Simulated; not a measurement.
**Single-point calculation of Ga₂AsP**

Ga₂AsP (4 atoms in the cell), set up with DFT, PBE, plane waves, PAW.

The structure was built on a prototype by a generator; it need not be a known phase. The geometry comes from this level: r2SCAN.

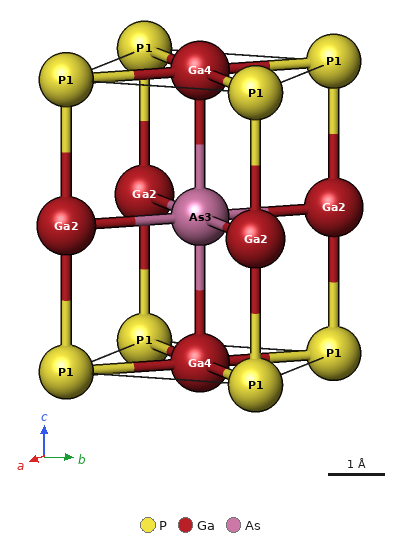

Figure 1. The structure (ball-and-stick view of the cell of the calculation, seen slightly off an axis; atoms are numbered from 1 in the order of the input). Near neighbours in the crystal (not all of them lie inside the picture): P has 6 Ga at 2.60 to 2.66 Å; Ga has 4 As at 2.60 Å and 2 P at 2.66 Å; As has 6 Ga at 2.60 to 2.66 Å; Ga has 2 As at 2.66 Å and 4 P at 2.60 Å.

### Input
```yaml
crystal:
  lattice:
    - [3.6705514945, 0.0, 0.0]
    - [0.0, 3.6705514945, 0.0]
    - [0.0, 0.0, 5.3120193956]
  atoms:
    - { symbol: P, position: [0.0, 0.0, 0.0] }
    - { symbol: Ga, position: [0.0, 0.0, 0.5] }
    - { symbol: As, position: [0.5, 0.5, 0.5] }
    - { symbol: Ga, position: [0.5, 0.5, 0.0] }
kpoints:
  mp_grid: { grid: [6, 6, 4] }
hamiltonian:
  xc: pbe
scf:
  occupations: { method: fermi_dirac, width: 0.02 }
  n_extra_bands: 5
  mixing: { beta: -0.3 }
  max_iter: 68
output:
  forces: true
  stress: true
  eigenvalues: true
```

Hardware: 4 threads of AMD EPYC (Zen 5), 64 GiB of memory available, shared host.

Launched with:
```bash
dft run input.yaml --threads 4 --pin off --max-ram 3686MiB --backend cpu --events-out ev --progress --plain --runs-dir out
```

### Output
```
Error: invalid value for `scf.mixing.beta`: must be finite and in (0, 1]; got -0.3
```

### What the run reported

| quantity | value |
| --- | --- |
| outcome | refused by the program |
| space group (tolerance 0.01 Å) | P4/mmm (123) |

Some settings of this run were drawn to be unusual or wrong. The program refused the input: “invalid value for `scf.mixing.beta`: must be finite and in (0, 1]; got -0.3”

The run behind this (4 atoms in its input) lasted 0.01 s of wall time on 4 threads of AMD EPYC 9R45 (Zen 5). The machine was shared, so the time is rough. The program was a development build.
